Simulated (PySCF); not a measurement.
# Run report: GeHBrCl₂, polarizability calculation

- system: GeHBrCl₂, SMILES [Cl][GeH]([Cl])[Br]
- method: HF/3-21G, RHF (PySCF 2.14.0)

The geometry comes from this level: PBE0-D4/def2-TZVP.

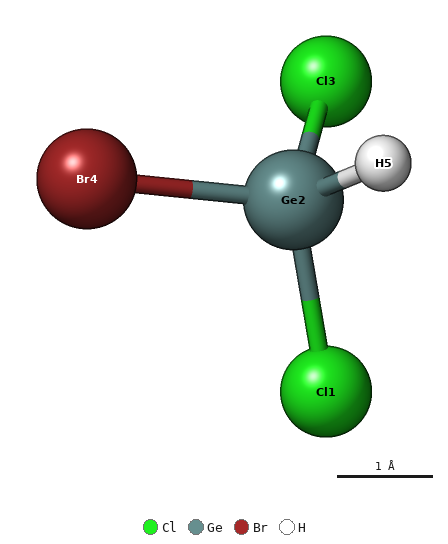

*The structure (ball-and-stick view, seen at a tilt; atoms are numbered from 1 in the order of the input). Sticks mark near contacts.*

Bond lengths as drawn: Br–Ge 2.28 Å, Cl–Ge 2.13 Å and Ge–H 1.53 Å.

## Input file (calc.py)
```python
# [Cl][GeH]([Cl])[Br]
import numpy
from pyscf import gto
from pyscf.prop.polarizability import rhf

system = gto.M(
    atom=[
    ('Cl', (-1.148300, -0.088000, 1.733300)),
    ('Ge', (0.106100, 0.095500, 0.023300)),
    ('Cl', (1.281500, -1.672500, -0.130800)),
    ('Br', (-1.201800, 0.276800, -1.835600)),
    ('H', (1.012300, 1.314600, 0.168400)),
],
    basis='3-21g',
    max_memory=1860,
    verbose=3,
    spin=0,
)

hf = system.RHF()
hf.conv_tol = 1e-10
hf.kernel()
if not hf.converged:
    hf = hf.newton().run(hf.mo_coeff, hf.mo_occ)

e_tot = hf.e_tot
print('Final energy', e_tot)
pol = rhf.Polarizability(hf)
alpha = pol.polarizability()
print('isotropic polarizability %.4f bohr^3' % (numpy.trace(alpha) / 3))
alpha_w = pol.polarizability_with_freq(freq=0.0774)
beta = pol.hyper_polarizability()
```

Launch command:
```bash
OMP_NUM_THREADS=1 python calc.py
```

## Output
```
converged SCF energy = -5540.67923905873
Final energy -5540.679239058729
isotropic polarizability 46.1146 bohr^3
```

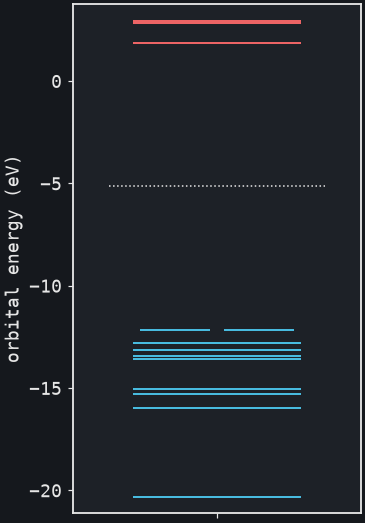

*Orbital energies near the frontier; the dotted line parts filled from empty levels, and levels within 0.02 eV of each other stand side by side.*

Highest filled −12.15 eV, lowest empty 1.83 eV, 13.98 eV apart.

## Key numbers

- outcome: converged
- total energy: −5540.679239 hartree
- basis functions: 72
- HOMO: −12.15 eV
- LUMO: 1.83 eV
- dipole moment: 2.53 D
- hardware: 1 thread of Intel Xeon @ 2.50GHz (Skylake/Cascade Lake), 189 GiB of memory available, shared host
- wall time: 60 s
- peak memory: 0.15 GiB
